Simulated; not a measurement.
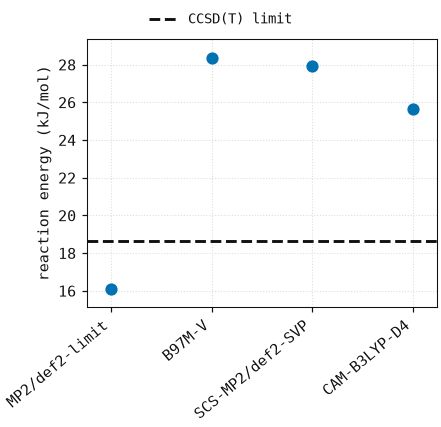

Electronic reaction energy of GaHBrF ([F][GaH][Br]) + H₂O (O) → GaH₂OBr ([OH][GaH][Br]) + HF (F) (SMILES in brackets) at several levels (functionals in def2-TZVPP unless a basis is named), isolated molecules at PBE0-D4 triple-zeta geometries, minima by their frequencies, no zero-point or thermal terms. The line is frozen-core CCSD(T) at the basis limit (MP2 extrapolated from triple and quadruple zeta, plus CCSD(T) less MP2 in a smaller set). The distance of SCS-MP2/def2-SVP to the limit includes basis error.

Q: What range do the values span, the line included?

A: From 16.1 kJ/mol (MP2/def2-limit) to 28.4 kJ/mol (B97M-V).

Q: Which level comes closest to the line (CCSD(T) limit), and which misses most?

A: Closest MP2/def2-limit (16.1 kJ/mol), against 18.6 kJ/mol; farthest B97M-V (28.4 kJ/mol).

Caveats: no scalar relativity up to krypton; outer-core shells are correlated without core-valence functions, which makes the correlated values less sure.
